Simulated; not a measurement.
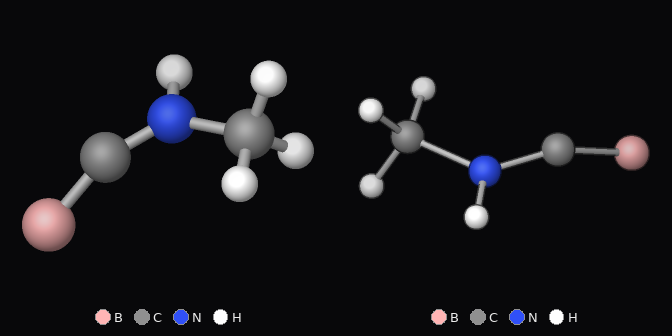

Both panels show the same species.

The geometry was computed by an optimisation with PBE0-D4/def2-TZVP. No frequency run is at hand to confirm it as a minimum.

**Which formula does it have?**

C2H4BN, 8 atoms: 2 carbon, 4 hydrogen, 1 boron and 1 nitrogen.

**How many sets of symmetry-equivalent atoms are there?**

8: 1 B, 1 C, 1 N, 1 C, 1 H, 1 H, 1 H, 1 H.

**How many bonds of each kind are drawn?**

3 C–H, 2 C–N, 1 C–B, 1 N–H. Sticks follow a distance rule.

**Which point group does it belong to?**

C1.

More results for the same structure follow; atom numbers are the same in all pictures, views and colours differ.

### Geometry

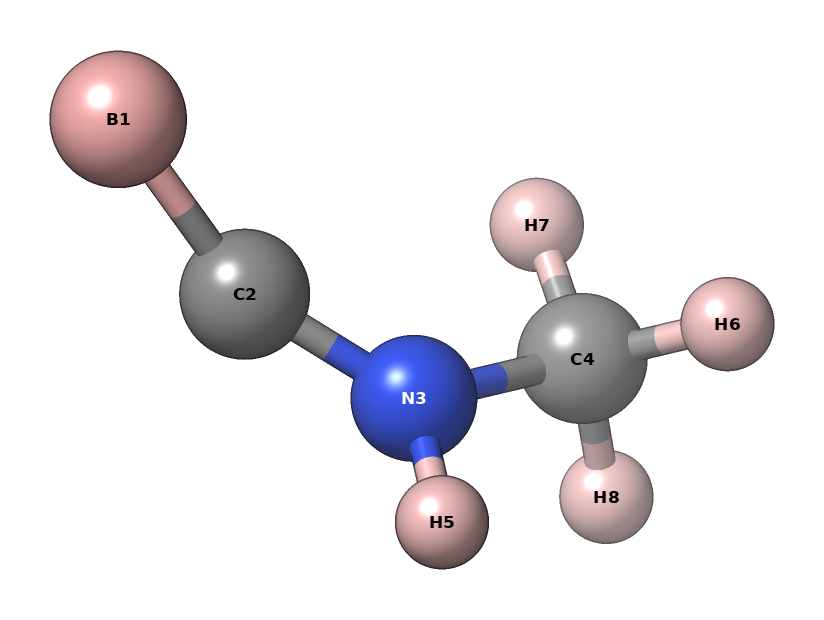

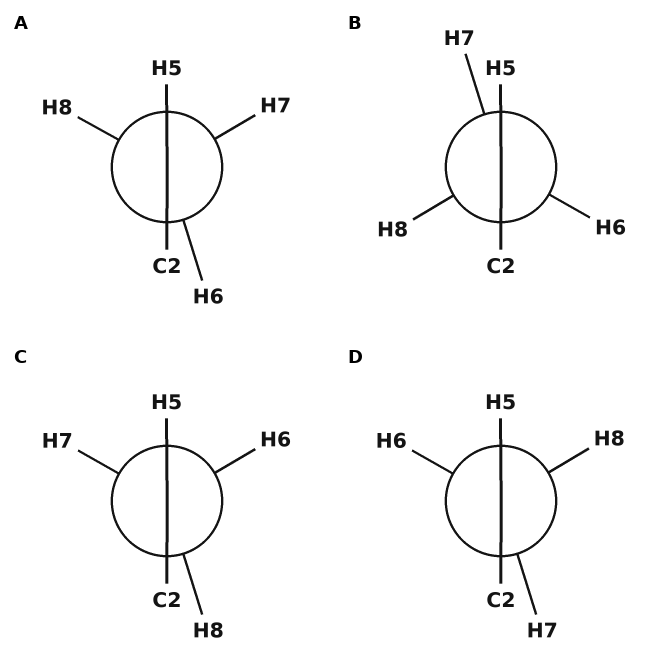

Atoms fade into the background with distance from the viewer. Bonds that would overlap in a projection are set slightly apart. No frequency run is at hand to confirm it as a minimum.

**Which Newman projection shows the view along N3–C4, with N3 in front?**

D. The torsion angle C2–N3–C4–H6 is 120°, anticlinal.

### Electronic properties

No frequency run is at hand to confirm it as a minimum. Properties computed with RKS PBE0-D4/def2-TZVPP.

**Estimate the LUMO energy (Kohn–Sham orbital).**

−2.95 eV.

**Give the HOMO energy (Kohn–Sham orbital) at this level.**

−5.60 eV.

**Give the dispersion correction at this level.**

−10.4 kJ/mol.

### Dipole moment

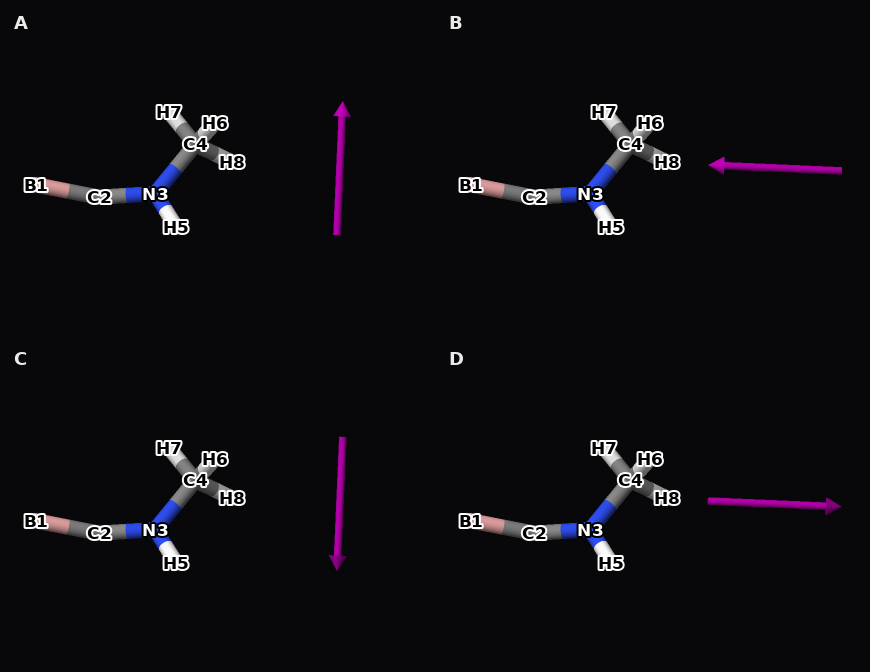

The same molecule four times, each with an arrow. No frequency run is at hand to confirm it as a minimum. Properties computed with RKS PBE0-D4/def2-TZVP.

**Which arrow points along the dipole moment, from the negative to the positive end?**

D. The dipole moment is 6.52 D; it points from the side of B1 to the side of H8 (the outermost atoms at the two ends).

### Charges

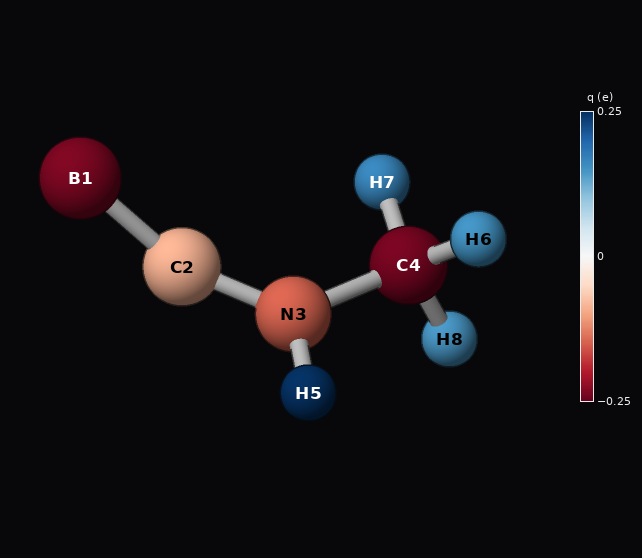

Atoms are coloured by their Mulliken charges. No frequency run is at hand to confirm it as a minimum. Properties computed with RKS PBE0-D4/def2-TZVP.

Give the Mulliken charges atom by atom.

```
atom  value (e)
  B1      −0.23
  C2      −0.09
  N3      −0.15
  C4      −0.24
  H5       0.25
  H6       0.15
  H7       0.16
  H8       0.15
```

Mulliken values depend strongly on the basis set and can even reverse the polarity of a bond.

Wall-clock times with 8 atoms in the input: PBE0-D4/def2-TZVPP, 2.4 s; PBE0-D4/def2-TZVP, 33 s. They ran on 2 threads of Intel Xeon Platinum 8175M. Launch command: `dft run in.yaml --threads 2 --pin off --events-out ev --progress --plain --max-ram 4352MiB`. Each time covers all that its run computed. The hosts were shared, and the program was a development build.
